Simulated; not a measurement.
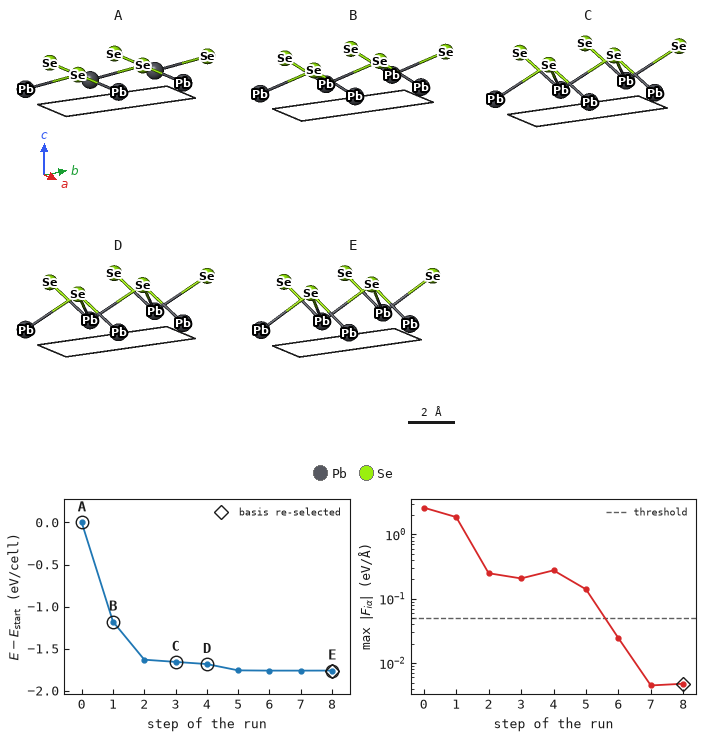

Frames of a relaxation of a slab of composition PbSe (coarse preliminary run), marked on the history of the run. A ball-and-stick model of the 1 × 2 repeat of the cell, outlined in the plane, without the vacuum, seen slightly off an axis.

These are results of DFT PBEsol, scalar-relativistic, plane waves, PAW, not measurements.

Input
```yaml
crystal:
  lattice:
    - [4.224714, 0.0, 0.0]
    - [-2.112357, 3.65871, 0.0]
    - [0.0, 0.0, 18.0]
  atoms:
    - { symbol: Pb, position: [0.33333333, 0.66666667, 0.5] }
    - { symbol: Se, position: [0.66666667, 0.33333333, 0.53056044] }
  periodic: [true, true, false]
basis:
  ecutwfc: 420
kpoints:
  mp_grid: { grid: [6, 6, 1] }
hamiltonian:
  xc: pbesol
scf:
  occupations: { method: gaussian, width: 0.1 }
output:
  forces: true
  stress: true
  eigenvalues: true
relax:
  adjacent_minimum: "off"
  f_tol: 0.05
  max_steps: 80
  cell: { stress_2d_tol: 0.02 }
```

Command:
```bash
dft run input.yaml --threads 4 --pin off --max-ram 9216MiB --backend cpu --events-out ev --progress --plain --runs-dir out
```

Question: What happens along the run?

Answer: The largest moves relative to the cell and the layer's centre, 0.51 Å, are those of Pb1 and Se2. Pb1 goes along the normal (−c). By element the largest moves are Pb 0.51 Å, Se 0.51 Å. In the plane the drawn cell goes a 4.225 → 3.978 Å (−5.8 %), b 8.449 → 7.956 Å (−5.8 %). Among the contacts that change: Pb1–Se2 2.500 → 2.777 Å. Among the angles between lasting bonds that change: Se2–Pb1–Se2 115.3° → 91.5°, Pb1–Se2–Pb1 115.3° → 91.5°. Over 7 accepted moves (8 points after the start) the energy falls by 1.760 eV per cell of the calculation. Largest force component: 2.6 eV/Å at the start, 0.0048 eV/Å at the end. The SCF was repeated once at an unchanged geometry on a basis and grid sized afresh for the cell, which shifted the energy by 0.6 meV per cell of the calculation at most. The program noted that it reset the height of the cell. From step 0 to 1: Pb and Se atoms move most (0.20 Å), energy −1.179 eV per cell of the calculation. From step 1 to 3: Pb and Se atoms move most (0.25 Å), energy −0.478 eV per cell of the calculation. From step 3 to 4: Pb and Se atoms move most (0.02 Å), energy −25.7 meV per cell of the calculation. From step 4 to 8: Pb and Se atoms move most (0.04 Å), energy −77.4 meV per cell of the calculation.

Timing: the PBEsol cell relaxation behind this (2 atoms in its input) took 16 s on 4 threads of Arm Neoverse V1, with a peak memory of 0.64 GiB. The host was shared with other jobs. The program was a development build.
